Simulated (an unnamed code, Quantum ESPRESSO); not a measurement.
# H-SiC-H chair, 1 layer against a metal electrode: the electrode's level over the Fermi level at a withheld member of a series

**Set-up.** Quantum ESPRESSO 7.5, PBE, GBRV ultrasoft. The slab is relaxed neutral under PBE-D3(BJ), then held. ESM with bc3: vacuum below and a metal electrode about 6 Å above the top atoms. Fermi-Dirac smearing of 0.004 Ry and a dense mesh. Charges are set per cell from the starting area. The series steps the charge of the slab (positive: electrons removed).

| charge of the slab | electrode's level over the Fermi level (eV) |
| --- | --- |
| 1 ×10¹³ e/cm² | 7.293 |
| 2 ×10¹³ e/cm² | 8.412 |
| 3 ×10¹³ e/cm² | 9.519 |
| 6 ×10¹³ e/cm² | 12.830 |
| 7 ×10¹³ e/cm² | 13.932 |
| 8 ×10¹³ e/cm² | 15.039 |

To predict: What is the electrode's level over the Fermi level at 4.5 ×10¹³ e/cm²?

**Fit.** The rows at 3 ×10¹³ e/cm² and 6 ×10¹³ e/cm² give a slope of (12.830 − (9.519))/(6 − (3)) = 1.104, so a straight line gives 11.175 eV. A parabola through these and the row at 2 ×10¹³ e/cm² gives 11.176 eV.

**The withheld run.** 11.175 eV. The line misses by −0.001 and the parabola by +0.001 eV. Both misses are under 5 % of the step from the nearer row.

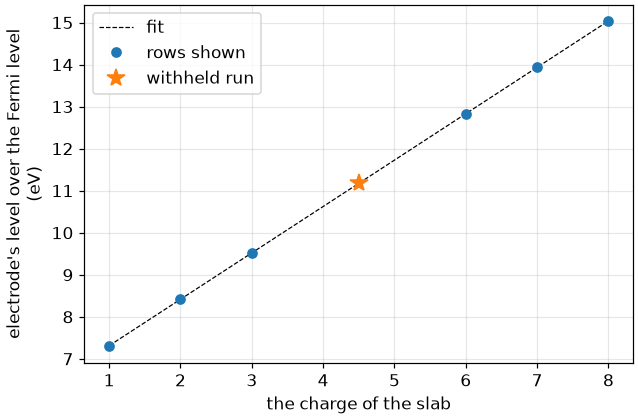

The rows shown, the fit and the withheld run.

Caveats: Vacuum fills the gap; ions don't answer the charge; added electrons can spill towards the electrode at the most negative charges. Charges count on the starting cell, which the relaxation changed by some per cent. Members without a usable value, or on the other side of zero field or charge, are not listed.

Measured cost of this study's runs, whether or not they are used above (Quantum ESPRESSO's pw.x, SCF, PBE, SiH2C, 4 atoms, k-mesh 24×24×1, cutoff 40 Ry): 10 runs, 55 to 84 s each, on 2 MPI ranks of Arm Neoverse V2, shared host.
